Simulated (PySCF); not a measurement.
**Frequency calculation of MoO₂**

The run: frequency calculation of MoO₂. Method and program: RKS-based B3LYP, Mo def2-TZVP with ECP28, O def2-TZVP; non-relativistic Hamiltonian with a scalar-relativistic core potential; density fitting (PySCF 2.14.0).

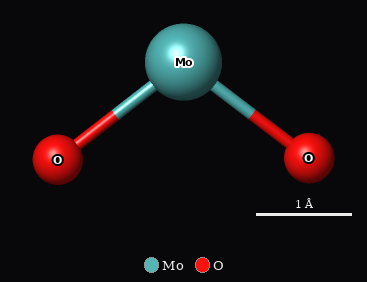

The structure as given in the input (ball-and-stick view, seen on its broad side). Sticks mark near contacts. Bond lengths as drawn: Mo–O 1.68 Å.

Results in brief:

```tsv
quantity	value
outcome	converged
total energy	−218.733105 hartree
HOMO	−5.92 eV
LUMO	−3.95 eV
zero-point energy	0.005479 hartree
dipole moment	4.12 D
wavenumbers, lowest and highest	363 and 1051 cm⁻¹
hardware	2 threads of Arm Neoverse V1, 24 GiB of memory available, shared host
wall time	40 s (CPU time 69 s)
peak memory	0.94 GiB
```

Remarks:

The run takes a singlet; with an open-shell metal another spin state may lie lower.

Input:
```python
from pyscf import gto, scf, dft
mol = gto.M(atom='''
Mo     0.000000     0.000000    -0.252150
O      1.326589     0.000000     0.771711
O     -1.326589     0.000000     0.771711''',
    basis={'Mo': 'def2-TZVP', 'O': 'def2-TZVP'},
    ecp={'Mo': 'def2-TZVP'},
    charge=0, spin=0)
mf = dft.RKS(mol, xc='B3LYP')
mf.grids.atom_grid = (75, 302)
aux = {'Mo': 'def2-universal-JKFIT', 'O': 'def2-universal-JKFIT'}
mf = mf.density_fit(auxbasis=aux)
mf.conv_tol = 1e-09
mf.diis_space = 10
mf.max_cycle = 60
mf.verbose = 4
mf.kernel()
```

The script is an equivalent of the set-up of the self-consistent field. The run itself was carried out by a driver, which started from the orbitals of the step before it where there was one and computed the further properties.

Launch command:
```bash
OMP_NUM_THREADS=2 python axn.py task.json out
```

Log:
```
init E= -218.733104577254
  HOMO = -0.21748625321143  LUMO = -0.145084261247002  gap/eV = 1.97016
cycle= 1 E= -218.733104577224  delta_E= 3.01e-11  |g|= 1.3e-05  |ddm|= 1e-05
  HOMO = -0.217488644748279  LUMO = -0.145086843641576  gap/eV = 1.97015
cycle= 2 E= -218.733104576705  delta_E= 5.2e-10  |g|= 5.47e-05  |ddm|= 3.27e-05
  HOMO = -0.217487003903198  LUMO = -0.145085121995181  gap/eV = 1.97016
cycle= 3 E= -218.733104577255  delta_E= -5.5e-10  |g|= 2.35e-06  |ddm|= 2.53e-05
  HOMO = -0.217486817017559  LUMO = -0.145084881277919  gap/eV = 1.97016
cycle= 4 E= -218.733104577256  delta_E= -9.09e-13  |g|= 2.74e-07  |ddm|= 2.28e-06
  HOMO = -0.217486766953972  LUMO = -0.145084816164391  gap/eV = 1.97016
Extra cycle  E= -218.733104577256  delta_E= -6.25e-13  |g|= 8.46e-07  |ddm|= 8.04e-07
converged SCF energy = -218.733104577256
```

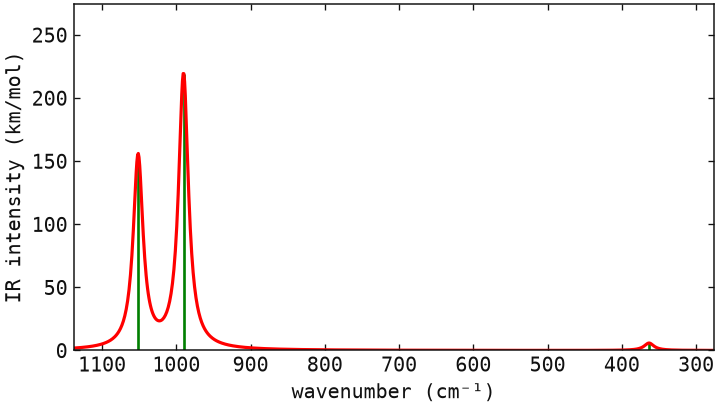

Harmonic infrared spectrum, unscaled: sticks (degenerate modes added up, dark ones marked on the axis) with a Lorentzian envelope of 16 cm⁻¹ full width, scaled to the tallest stick. 3 modes from 363 to 1051 cm⁻¹, none imaginary. The strongest line is at 990 cm⁻¹ (219 km/mol). All modes, in cm⁻¹ (km/mol): 363 (5.9), 990 (219), 1051 (154).

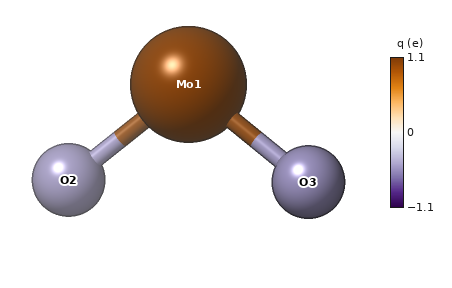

Mulliken charges, as the colour of each atom (ball-and-stick view, seen at a tilt; atoms are numbered from 1 in the order of the input). By element: Mo +1.04 and O −0.52 e.
